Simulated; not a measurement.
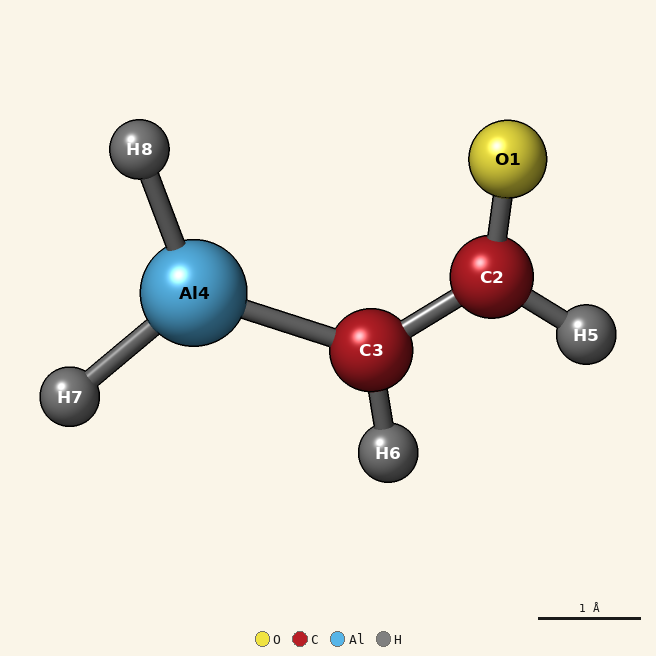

Numbered structure. State: charge −1, singlet. The geometry was computed by an optimisation with PBE0-D4/def2-TZVPD. No frequency run is at hand to confirm it as a minimum.

What are the angles O1–C2–C3, O1–C2–H5, C3–C2–H5, C2–C3–Al4, C2–C3–H6, Al4–C3–H6, C3–Al4–H7, C3–Al4–H8, H7–Al4–H8?

```
    angle  degrees
 O1–C2–C3    129.4
 O1–C2–H5    116.5
 C3–C2–H5    114.1
C2–C3–Al4    128.0
 C2–C3–H6    113.2
Al4–C3–H6    118.8
C3–Al4–H7    119.1
C3–Al4–H8    129.4
H7–Al4–H8    111.5
```

Run time: the PBE0-D4/def2-TZVPD run behind this (8 atoms in its input) took 23 s of wall time on 2 threads of Arm Neoverse V2. The host was shared, so the time is rough. The program was a development build.
